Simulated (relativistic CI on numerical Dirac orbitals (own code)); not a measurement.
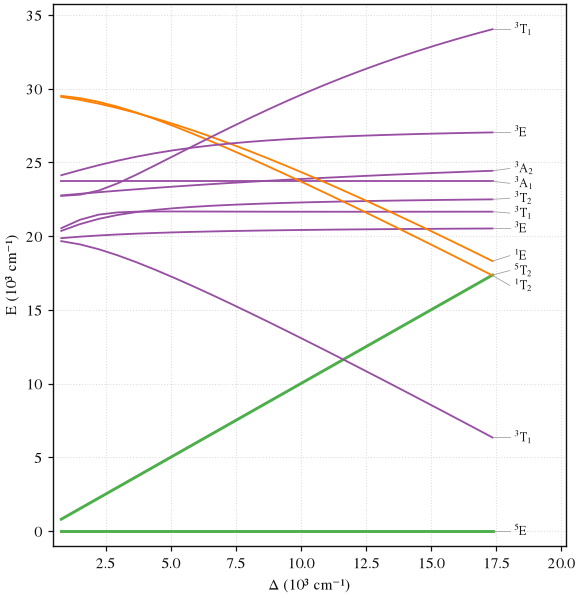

Energies of the terms of d⁶ in a tetrahedral field as Δ is swept, with B = 800 cm⁻¹, C = 4,130 cm⁻¹. Parametric ligand-field model of a d shell (Racah B and C, crystal field, no spin-orbit coupling), computed by exact diagonalisation. Parity subscripts are left off.

Q: What does the diagram show?

A: The ground term is ⁵E over the whole range. At Δ = 10,160 cm⁻¹ the lowest spin-allowed transitions from ⁵E go to ⁵T₂ at 10,200 cm⁻¹ (984 nm).
